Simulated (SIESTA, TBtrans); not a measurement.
# 9 atomic layers of Si(001), Si-terminated, between Fe(100) leads (relaxed at zero bias, lead layers held): electron transport, part 2 of 4

Aim: how much does the transmission of 9 atomic layers of Si(001), Si-terminated, between Fe(100) leads (relaxed at zero bias, lead layers held) hang on the level of theory, and what does each level cost? The current runs along the third cell vector; the first and last atoms are layers of the leads.

SIESTA 5.4.2 and TBtrans 5.4.2; PBE, numerical atomic orbitals (DZP), PseudoDojo norm-conserving files converted to PSML; other levels are named step by step (the session's first sound run).

So far. Step 2 (Relaxation with the leads held): The path lists 10 of the run's 11 geometries; the energy of the last one is missing from the table. From the first geometry to the last the energy changes by -0.387 eV. Step 3 (The electrode): SIESTA lists orbital radii in bohr. The longest on the lead's atoms, 6.58 bohr, is 3.48 Å, so two such orbitals overlap up to 6.96 Å; the nearest atoms of layers two apart are 10.11 Å apart.

**4. The junction at zero bias, case PBE, DZP, periodic**

This step: PBE, numerical atomic orbitals (DZP), PseudoDojo norm-conserving files converted to PSML; periodic run of the junction (SIESTA 5.4.2).

System of this step: 9 atomic layers of Si(001), Si-terminated, between Fe(100) leads as built, then relaxed. The cell holds 43 atoms: 34 Fe and 9 Si. Its edges and angles: a = 4.002 Å, b = 4.002 Å, c = 36.268 Å, α = 90.0°, β = 90.0°, γ = 90.0°. Regions: left electrode layer, 12 atoms (12 Fe); scattering region, 19 atoms (10 Fe and 9 Si); right electrode layer, 12 atoms (12 Fe). The structure's axis is c.

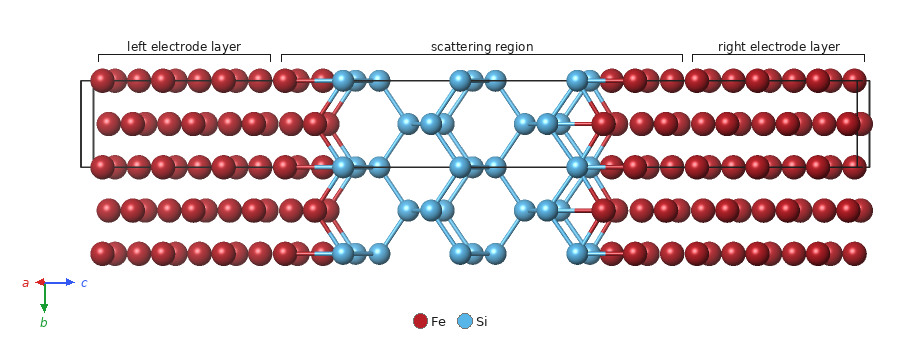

The cell of this step (iron red, silicon blue). 1×2×1 cells are drawn. Some periodic images of atoms are drawn too.

The junction runs as a periodic cell, and its Hamiltonian is saved for the transmission.

Contents of DEV.fdf:

```
SystemLabel DEV
NumberOfAtoms 43
NumberOfSpecies 2
%block ChemicalSpeciesLabel
  1 26 Fe
  2 14 Si
%endblock ChemicalSpeciesLabel
LatticeConstant 1.0 Ang
%block LatticeVectors
  4.002224 0.000000 0.000000
  0.000000 4.002224 0.000000
  0.000000 0.000000 36.268281
%endblock LatticeVectors
AtomicCoordinatesFormat Ang
%block AtomicCoordinatesAndAtomicSpecies
  0.000000 0.000000 0.707500 1
  2.001112 2.001112 0.707500 1
  2.001112 0.000000 2.122500 1
  0.000000 2.001112 2.122500 1
  0.000000 0.000000 3.537500 1
  2.001112 2.001112 3.537500 1
  2.001112 0.000000 4.952500 1
  0.000000 2.001112 4.952500 1
  0.000000 0.000000 6.367500 1
  2.001112 2.001112 6.367500 1
  2.001112 0.000000 7.782500 1
  0.000000 2.001112 7.782500 1
  0.000000 -0.000000 9.240113 1
  2.001112 2.001112 9.232642 1
  2.001112 0.000000 10.722286 1
  -0.000000 2.001112 10.635114 1
  0.000000 0.000000 11.954110 2
  2.001112 0.000000 13.354221 2
  2.001112 2.001112 14.704532 2
  -0.000000 2.001112 16.067855 2
  0.000000 0.000000 17.426797 2
  2.001112 -0.000000 18.785738 2
  2.001112 2.001112 20.149070 2
  -0.000000 2.001112 21.498312 2
  0.000000 -0.000000 22.897435 2
  2.001112 0.000000 24.214822 1
  0.000000 2.001112 24.123878 1
  -0.000000 0.000000 25.594477 1
  2.001112 2.001112 25.616057 1
  2.001112 0.000000 27.037742 1
  0.000000 2.001112 27.042584 1
  0.000000 0.000000 28.485781 1
  2.001112 2.001112 28.485781 1
  2.001112 0.000000 29.900781 1
  0.000000 2.001112 29.900781 1
  0.000000 0.000000 31.315781 1
  2.001112 2.001112 31.315781 1
  2.001112 0.000000 32.730781 1
  0.000000 2.001112 32.730781 1
  0.000000 0.000000 34.145781 1
  2.001112 2.001112 34.145781 1
  2.001112 0.000000 35.560781 1
  0.000000 2.001112 35.560781 1
%endblock AtomicCoordinatesAndAtomicSpecies
%block DM.InitSpin
  1 2.50
  2 2.50
  3 2.50
  4 2.50
  5 2.50
  6 2.50
  7 2.50
  8 2.50
  9 2.50
  10 2.50
  11 2.50
  12 2.50
  13 2.50
  14 2.50
  15 2.50
  16 2.50
  26 2.50
  27 2.50
  28 2.50
  29 2.50
  30 2.50
  31 2.50
  32 2.50
  33 2.50
  34 2.50
  35 2.50
  36 2.50
  37 2.50
  38 2.50
  39 2.50
  40 2.50
  41 2.50
  42 2.50
  43 2.50
%endblock DM.InitSpin
XC.Functional GGA
XC.Authors PBE
PAO.BasisSize DZP
PAO.EnergyShift 0.01 Ry
PAO.SplitNorm 0.15
Mesh.Cutoff 300 Ry
ElectronicTemperature 300 K
Spin polarized
MaxSCFIterations 200
SCF.MustConverge true
SCF.DM.Tolerance 0.0001
SCF.H.Tolerance 0.001 eV
SCF.Mixer.Method Pulay
SCF.Mixer.Weight 0.05
SCF.Mixer.History 10
WriteMullikenPop 1
%block kgrid.MonkhorstPack
  6 0 0 0.0
  0 6 0 0.0
  0 0 2 0.0
%endblock kgrid.MonkhorstPack
%block TS.Elecs
  Left
  Right
%endblock TS.Elecs
%block TS.Elec.Left
  HS ELEC.TSHS
  DM-init bulk
  chemical-potential Left
  semi-inf-direction -A3
  electrode-position 1
  bulk true
  Eta 0.0001 eV
  Out-of-core true
  tbt.Out-of-core false
%endblock TS.Elec.Left
%block TS.Elec.Right
  HS ELEC.TSHS
  DM-init bulk
  chemical-potential Right
  semi-inf-direction +A3
  electrode-position end -1
  bulk true
  Eta 0.0001 eV
  Out-of-core true
  tbt.Out-of-core false
%endblock TS.Elec.Right
%block TS.ChemPots
  Left
  Right
%endblock TS.ChemPots
%block TS.ChemPot.Left
  mu V/2
  contour.eq
    begin
      C-Left
      T-Left
    end
%endblock TS.ChemPot.Left
%block TS.Contour.C-Left
  part circle
  from -110.0 eV + V/2 to -10 kT + V/2
  points 40
  method g-legendre
%endblock TS.Contour.C-Left
%block TS.Contour.T-Left
  part tail
  from prev to inf
  points 10
  method g-fermi
%endblock TS.Contour.T-Left
%block TS.ChemPot.Right
  mu -V/2
  contour.eq
    begin
      C-Right
      T-Right
    end
%endblock TS.ChemPot.Right
%block TS.Contour.C-Right
  part circle
  from -110.0 eV - V/2 to -10 kT - V/2
  points 40
  method g-legendre
%endblock TS.Contour.C-Right
%block TS.Contour.T-Right
  part tail
  from prev to inf
  points 10
  method g-fermi
%endblock TS.Contour.T-Right
TS.Elecs.Neglect.Principal true
TS.Contours.Eq.Pole 2.5 eV
%block TS.Contours.nEq
  neq
%endblock TS.Contours.nEq
%block TS.Contour.nEq.neq
  part line
  from -|V|/2 - 5 kT to |V|/2 + 5 kT
  delta 0.02 eV
  method mid-rule
%endblock TS.Contour.nEq.neq
Diag.ParallelOverK true
SaveElectrostaticPotential true
DM.UseSaveDM true
SolutionMethod diagon
TS.HS.Save true
```

On the command line:

```bash
OMP_NUM_THREADS=1 mpirun -n 4 siesta DEV.fdf > periodic.scf0.out
```

What it wrote:

```text
[set-up: chosen lines alone; mixer, timer, moment and ruler lines and repeats of a warning are left out throughout]
                           *  WELCOME TO SIESTA  *
reinit: Reading from file DEV.fdf
reinit: System Label: DEV
Semicore shell(s) with  8 electrons included in the valence for Fe
# WARNING: This information might be incomplete!
siesta: System type = bulk
initatomlists: Number of atoms, orbitals, and projectors:     43   763   774
redata: Spin configuration                          = collinear
redata: Mesh Cutoff                                 =   300.0000 Ry
redata: Max. number of SCF Iter                     =      200
Total number of electrons:   580.000000
siesta: k-grid: Number of k-points = 46
Attempting to read DM from file... Failed...
InitMesh: MESH = 48 x 48 x 384 = 884736
InitMesh: Mesh cutoff (required, used) =   300.000   309.821 Ry
[...]
iscf     Eharris(eV)        E_KS(eV)     FreeEng(eV)     dDmax    Ef(eV) dHmax(eV)
   scf:    1  -114811.845415  -116287.832073  -116287.931872  0.700751 -2.401726153.294996
   scf:    2   123719.124977   -40260.125101   -40260.189362  0.970150 -4.464497**********
   scf:    3   -78053.989765  -113352.367962  -113352.465774  1.004009 -3.173182440.858350
   scf:    4  -116719.854923  -116598.505135  -116598.586183  0.521740 -3.226645106.962315
   scf:    5  -115803.591191  -116503.330274  -116503.411282  0.197360 -3.320218151.236622
   scf:    6  -116903.121442  -116891.527310  -116891.602837  0.140718 -3.377994 20.513139
   scf:    7  -116859.931769  -116895.091134  -116895.176226  0.149477 -3.538673 36.310505
   scf:    8  -116875.546485  -116911.554999  -116911.651836  0.159868 -3.896600 30.838389
   scf:    9  -116956.842885  -116947.981001  -116948.079979  0.131408 -4.380347  9.997201
   scf:   10  -116959.300541  -116957.957469  -116958.061530  0.039474 -4.426769  6.868609
   scf:   11  -116954.346313  -116957.887585  -116957.993943  0.040968 -4.511798  8.652805
   scf:   12  -116960.374819  -116960.226543  -116960.332953  0.021789 -4.539409  4.431893
[... 49 further cycles ...]
   scf:   62  -116961.128990  -116961.128946  -116961.234193  0.000686 -4.578478  0.004576
   scf:   63  -116961.128991  -116961.128968  -116961.234206  0.000292 -4.578273  0.004416
   scf:   64  -116961.129020  -116961.128992  -116961.234214  0.000523 -4.578045  0.003643
   scf:   65  -116961.129026  -116961.129008  -116961.234217  0.000403 -4.577893  0.003005
   scf:   66  -116961.128986  -116961.128996  -116961.234218  0.000469 -4.577985  0.002148
   scf:   67  -116961.129002  -116961.128999  -116961.234219  0.000069 -4.577960  0.002255
   scf:   68  -116961.129013  -116961.129006  -116961.234221  0.000152 -4.577915  0.002336
   scf:   69  -116961.129008  -116961.129007  -116961.234221  0.000036 -4.577911  0.002403
   scf:   70  -116961.129004  -116961.129005  -116961.234222  0.000128 -4.577964  0.002237
   scf:   71  -116961.129002  -116961.129004  -116961.234221  0.000074 -4.577984  0.003401
   scf:   72  -116961.129021  -116961.129012  -116961.234223  0.000182 -4.577921  0.001025
   scf:   73  -116961.129013  -116961.129012  -116961.234223  0.000008 -4.577932  0.000946
SCF Convergence by DM+H criterion
max |DM_out - DM_in|         :     0.0000076125
max |H_out - H_in|      (eV) :     0.0009460167
SCF cycle converged after 73 iterations
[...]
siesta: E_KS(eV) =          -116961.1290
[...]
Max    0.258211    constrained
[...]
[... cut ...]
[...]
siesta: Final energy (eV):
siesta:  Band Struct. =  -20098.426666
siesta:       Kinetic =   53686.767045
siesta:       Hartree =  456799.617557
siesta:         Edftu =       0.000000
siesta:       Eso     =       0.000000
siesta:    Ext. field =       0.000000
siesta:         Exch. =  -15896.257192
siesta:         Corr. =    -937.759098
siesta:     Bulk bias =       0.000000
siesta:   Exch.-corr. =  -16834.016290
siesta:  Ion-electron = -970468.032598
siesta:       Ion-ion =  359854.535274
siesta:       Ekinion =       0.000000
siesta: D3 dispersion =       0.000000
siesta:         Total = -116961.129012
siesta:         Fermi =      -4.577932
[...]
WARNING: BASIS_ENTHALPY and BASIS_HARRIS_ENTHALPY files are deprecated. They will be removed in future releases.
[...]
Job completed
Job completed
```

Wall time 33 min (4 MPI ranks of AMD EPYC 7R13 (Zen 3), shared host); peak memory 1.8 GiB.

Numbers from this step:

```
free energy  : -116961.2342 eV
Fermi energy : -4.578 eV
orbitals     : 763
```

Mulliken moment by element, in μB:

| element | atoms | mean | spread (r.m.s.) | least | largest |
| --- | --- | --- | --- | --- | --- |
| Fe | 34 | 2.29 | 0.09 | 2.21 | 2.49 |
| Si | 9 | -0.04 | 0.08 | -0.20 | 0.02 |

The atoms farthest from the mean of their element:

```csv
atom,"x, y, z (Å)",Mulliken moment (μB)
Fe13,"0.00, 0.00, 9.24",2.49
Fe28,"0.00, 0.00, 25.59",2.47
Fe16,"0.00, 2.00, 10.64",2.45
Si25,"0.00, 0.00, 22.90",-0.20
Si17,"0.00, 0.00, 11.95",-0.19
Fe26,"2.00, 0.00, 24.21",2.44
Fe14,"2.00, 2.00, 9.23",2.41
Fe30,"2.00, 0.00, 27.04",2.40
```

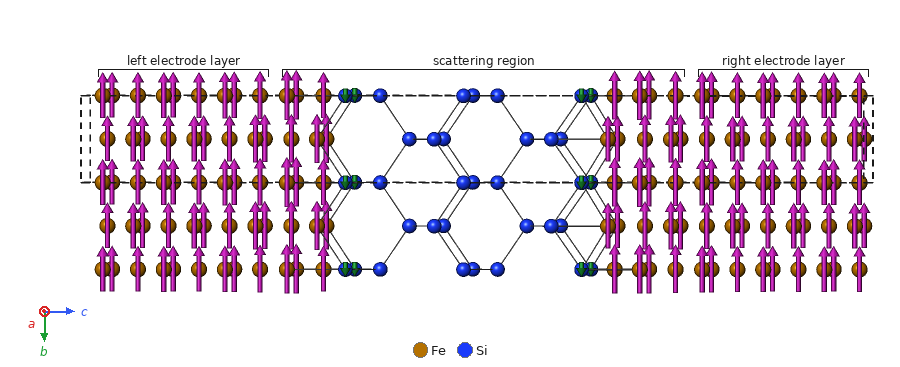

Mulliken moment as arrows, the longest 2.49 μB. Up and down stand for the sign. Arrows give size and sign along the axis of quantisation, drawn up and down the page. Each arrow also spans its atom, so small moments look longer than they are. The two directions have two colours. 1×2×1 cells are drawn. Some periodic images of atoms are drawn too.

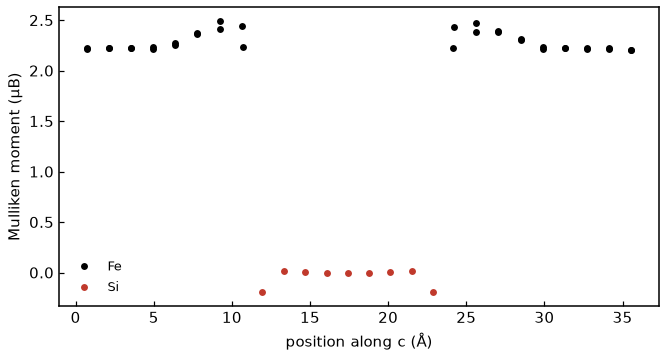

Mulliken moment along the cell.

This run is periodic; the leads' self-energies come in only at the next step.

(Continued in part 3 of 4.)

[Logs are printed without paths, hosts, clocks, repeated set-up lines and the standing remarks that a program may print on its own settings, such as how far it seeks lower states.]

[Hosts, paths, dates, database ids (printed as entryN), source tags and the programs' standing remarks are cut or masked in the printed files.]

[The hand estimate by Mott's formula is printed only where it lies within 25 % of the full integral.]
